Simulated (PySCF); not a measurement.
C$_{4}$H$_{6}$···C$_{4}$H$_{2}$O$_{3}$

```yaml
atoms:
  - { symbol: C, position_ang: [-1.8260, 0.1320, 0.0020] }
  - { symbol: C, position_ang: [-0.6067, -0.3956, -0.0020] }
  - { symbol: C, position_ang: [0.6060, 0.3936, -0.0020] }
  - { symbol: C, position_ang: [1.8267, -0.1300, 0.0020] }
  - { symbol: H, position_ang: [-2.7138, -0.4765, 0.0014] }
  - { symbol: H, position_ang: [-1.9777, 1.1992, 0.0066] }
  - { symbol: H, position_ang: [-0.4761, -1.4703, -0.0035] }
  - { symbol: H, position_ang: [0.4731, 1.4680, -0.0064] }
  - { symbol: H, position_ang: [2.7118, 0.4828, 0.0036] }
  - { symbol: H, position_ang: [1.9821, -1.1968, 0.0046] }
  - { symbol: O, position_ang: [2.2291, -0.6053, 3.6009] }
  - { symbol: C, position_ang: [1.1237, -0.1680, 3.6000] }
  - { symbol: C, position_ang: [0.6644, 1.2513, 3.6006] }
  - { symbol: C, position_ang: [-0.6649, 1.2513, 3.5991] }
  - { symbol: C, position_ang: [-1.1236, -0.1682, 3.5996] }
  - { symbol: O, position_ang: [-2.2289, -0.6055, 3.6015] }
  - { symbol: O, position_ang: [0.0001, -0.9556, 3.5982] }
  - { symbol: H, position_ang: [1.3569, 2.0710, 3.6021] }
  - { symbol: H, position_ang: [-1.3581, 2.0705, 3.5978] }
```

Geometry: GFN2-xTB parts, rigid stack.

The calculation used PySCF 2.14.0, PBE0/def2-SVP, SCF density, gas phase.

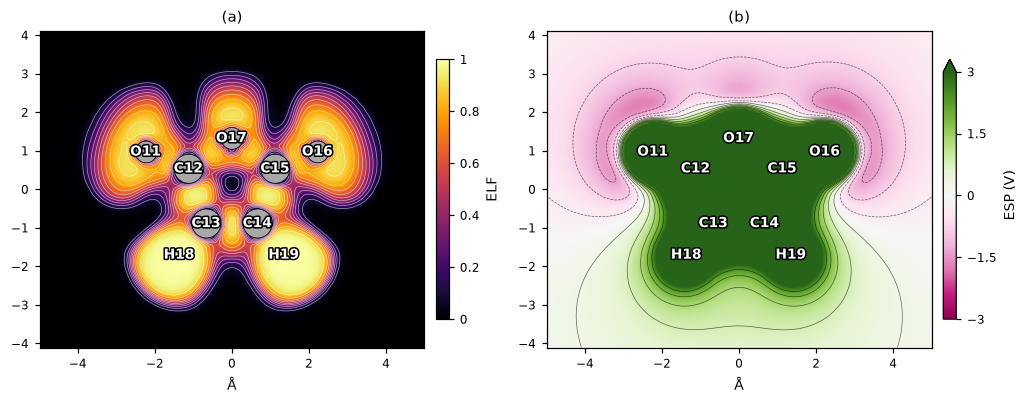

Figure 1. (a) electron localisation function; (b) electrostatic potential on the plane of atoms C12, C13 and H18. Grey discs cover the atomic cores in the ELF map.

### Interpret the plot.

- The section cuts through O, C and H sites.
- C–O (1.19 Å): the ELF peaks at about 0.85 between the atoms; a short, multiple covalent bond.
- C–C (1.33 Å): the ELF peaks at about 0.95 between the atoms (a multiple bond).
- C–H (1.07 Å): the ELF climbs to about 1 towards the hydrogen, as it does in any bond to H: an ordinary covalent bond to hydrogen.
- C–O (1.37 Å): the ELF peaks at about 0.90 between the atoms (a polar covalent bond).
- C–C (1.49 Å): the ELF peaks at about 0.95 between the atoms; localised, covalent bonding.
- The ELF also peaks beside O11, O16 and O17, away from the bonds: lone-pair regions.
- Outside the dense part of the complex the potential is most negative (−1.7 V) near O16.

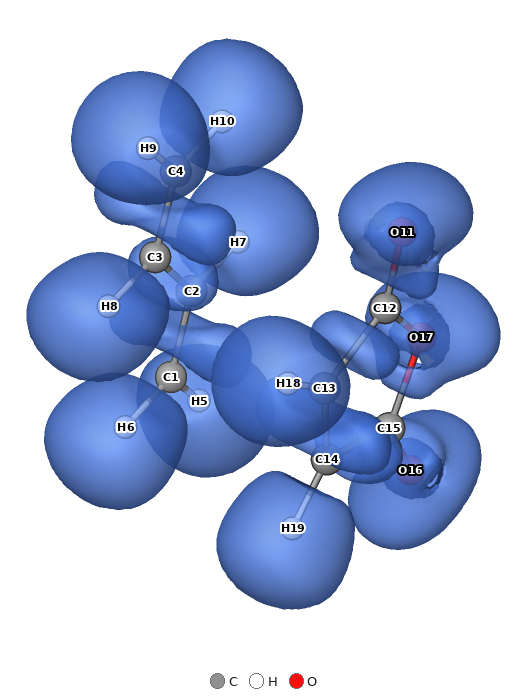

Figure 2. Isosurface of the ELF at 0.75 (blue), seen at an oblique angle. Only the valence region is drawn (cores and ρ < 0.01 e/Å³ removed).

### Identify the bonds, lone pairs and shells in this picture.

The ELF exceeds this value in six regions between bonded C–C atoms (shared pairs), eight regions around hydrogen nuclei and three regions on O in which the atom's valence shell and bonds are merged. Along the contacts the grid gives the following. C2···C15 (3.65 Å): the ELF dips to about 0 between them: a non-bonded, intermolecular contact.

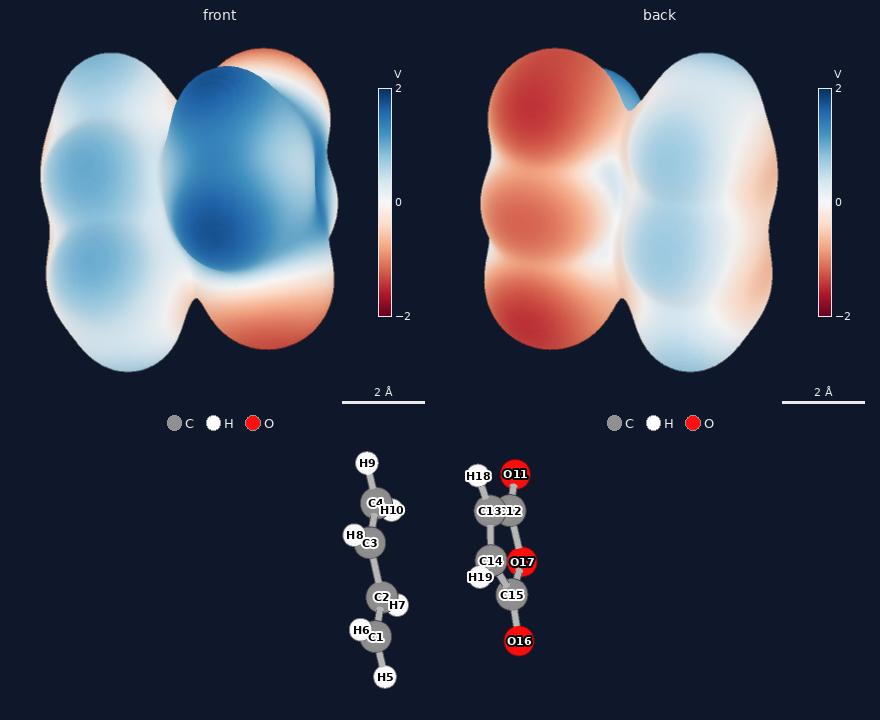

Figure 3. The electrostatic potential painted on the density surface at 0.002 e/bohr³, seen from the front and from behind; the colour scale runs from red (negative) to blue (positive). The bare structure is drawn below in the same view.

### Where is the surface potential most negative and most positive?

The most negative region (about −1.4 V) lies over O11 and O16, the most positive (about +1.7 V) over H18 and H19.

### What dipole moment does the calculation give?

Its dipole moment is 3.76 D.

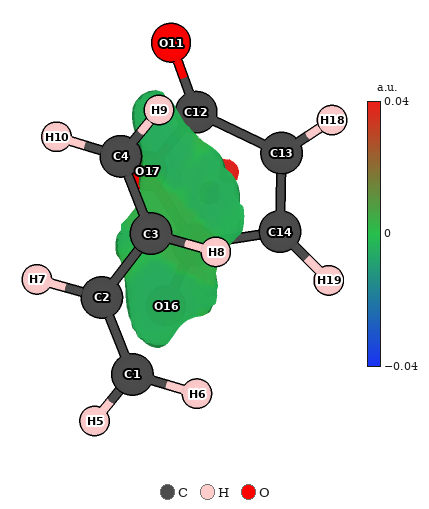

Figure 4. Non-covalent interaction (NCI) plot: the surface where the reduced density gradient is 0.6, for densities under 0.05 a.u., coloured by sign(λ₂)ρ; seen at an oblique angle.

### What holds or crowds the atoms apart from the covalent bonds?

Between C3 and C4 on one side and C13 and C12 on the other: a weak contact (green); inside the ring or cage of C12, C13, C14, C15 and O17: steric crowding (red) (×2).

The PySCF run behind this (19 atoms in its input) took 1.9 min (wall time) on one thread of Arm Neoverse N1, with a peak memory of 0.64 GiB. The host was shared with other jobs, which can slow a run.
